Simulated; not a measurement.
Eu₃Si

```xyz
4
Lattice="0.0000 0.0000 4.8379 4.8379 0.0000 0.0000 0.0000 4.8379 0.0000" Properties=species:S:1:pos:R:3 pbc="T T T"
Eu    0.0000    2.4190    2.4190
Eu    2.4190    2.4190    0.0000
Eu    2.4190    0.0000    2.4190
Si    0.0000    0.0000    0.0000
```

Space group Pm-3m (the run itself found P4/mmm); started from the antiAuCu3 prototype, which need not be the ambient phase; the SCF solution may not be the lowest one; no Hubbard U on the f states and no spin–orbit coupling; the program warned that another magnetic order may lie lower; spin-polarised.

Computed with an electronic-structure code, DFT PBE, scalar-relativistic, plane waves, PAW.

In a PAW calculation such maps are meaningful between the atoms, not at the nuclei.

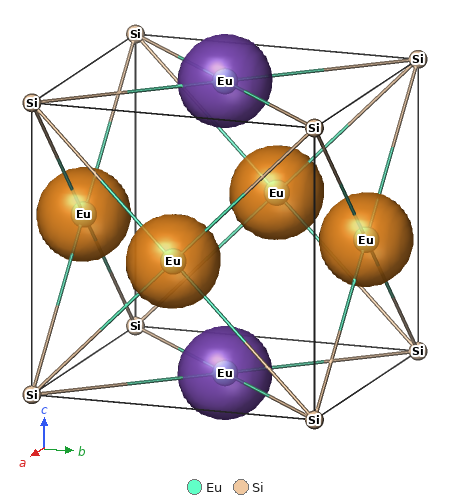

Figure 1. Isosurfaces of the spin density (up minus down) at +0.6 (orange) and −0.6 e/Å³ (purple), seen slightly off an axis. Sticks mark near contacts.

### Where is the spin, and how is it ordered?

The largest spin moments sit on Eu: +6.9 μB (×2) and −6.7 μB in one cell of 4 atoms, with smaller moments on other sites: Si (up to −0.06 μB): ferrimagnetic (opposed moments on unlike sites) in this solution. The cell of the calculation (4 atoms) carries 7.3 μB of net spin moment.

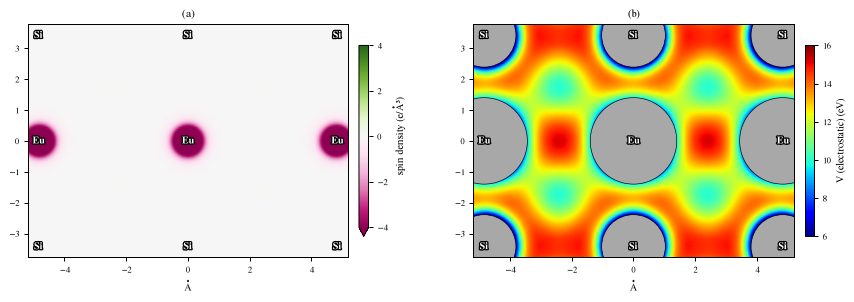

Figure 2. (a) magnetisation density (up minus down); (b) electrostatic potential energy of an electron on the (110) plane of the cell of the magnetic structure. Grey discs cover the atomic cores in the potential map.

### What do the fields say about this system?

- The plane passes through Eu and Si nuclei.
- Outside the cores the potential energy rises away from the atoms and is highest about 2.4 Å from the nearest atoms; its zero is arbitrary.

The PBE single point behind this (4 atoms in its input) took 47 s on 2 threads of Arm Neoverse V2, with a peak memory of 0.83 GiB. Launch command: `dft run input.yaml --threads 2 --pin off --max-ram 2662MiB --backend cpu --events-out ev --progress --plain --runs-dir out`. The host was shared, so the time is rough. The program was a development build.
